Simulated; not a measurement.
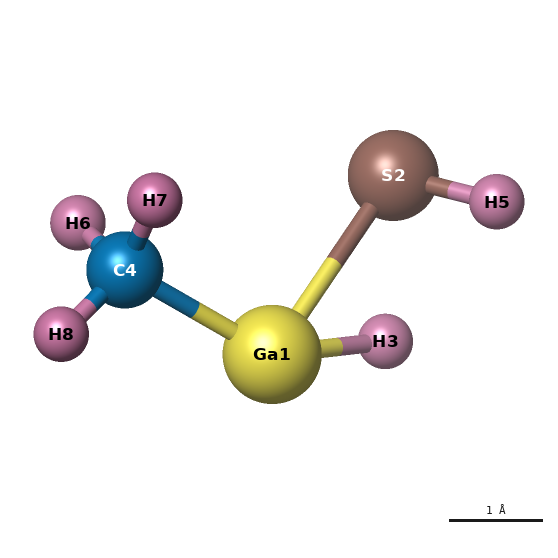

Orthographic view with a scale bar. The geometry was computed by a saddle-point search with PBE0-D4/def2-TZVP.

Give an XYZ file in the frame of the picture: x to the right, y up, z towards the viewer, origin at the mean of the atomic positions.

```xyz
8
CH5GaS
Ga   0.29  -1.00  -0.07
S    1.60   0.94  -1.21
H    1.51  -0.85  -1.16
C   -1.31  -0.08   0.65
H    2.72   0.66  -0.53
H   -1.82   0.43  -0.17
H   -0.99   0.67   1.37
H   -2.00  -0.78   1.13
```

Cost: the run behind this (8 atoms in its input) took 4.2 s of wall time on 4 threads of Arm Neoverse V1. The host was shared, so the time is rough. The program was a development build.
